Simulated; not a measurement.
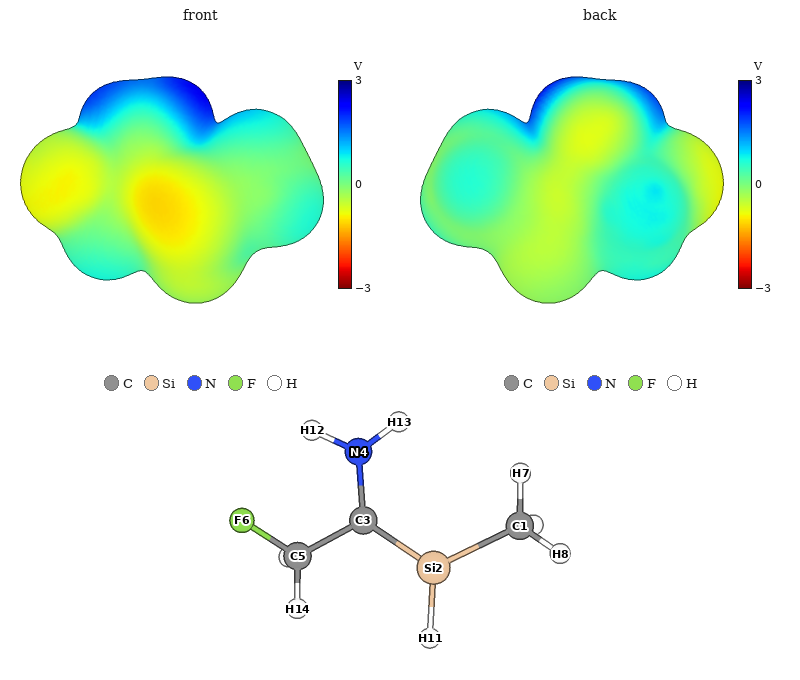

Figure 1: C3H8FNSi. The electrostatic potential painted on the density surface at 0.002 e/bohr³, seen from the front and from behind; red is negative and blue positive. The bare structure is drawn below in the same view.

Level of theory: RKS PBE-D4/6-31G*.

```
atom    x (Å)    y (Å)    z (Å)
   C   0.8140  -1.9814  -0.7874
  Si   0.8268  -0.5395   0.4683
   C  -0.5311   0.6290   0.2206
   N  -1.1461   0.9609  -0.9559
   C  -0.9813   1.5006   1.3579
   F  -1.0402   2.8574   0.9594
   H   0.8287  -1.6014  -1.8241
   H   1.7176  -2.6012  -0.6632
   H  -0.0680  -2.6328  -0.6679
   H  -2.0087   1.2166   1.6609
   H   0.7118  -1.0271   1.8915
   H  -1.4121   1.9413  -1.0731
   H  -0.8563   0.4919  -1.8115
   H  -0.3100   1.4156   2.2278
```

### Which sites attract a positive test charge, and which a negative one?

A positive charge is drawn to the negative regions and a negative charge to the positive ones. The most negative region (about −1.1 V) lies over C3, the most positive (about +2.2 V) over H13.

Timing: the PBE-D4/6-31G* relaxation behind this (14 atoms in its input) took 69 s (wall time) on 2 threads of Arm Neoverse V1, with a peak memory of 0.16 GiB. Command: `dft run input.yaml --threads 2 --pin off --max-ram 3072MiB --backend cpu --events-out ev --progress --plain --runs-dir out`. The host was shared with other jobs. The program was a development build.
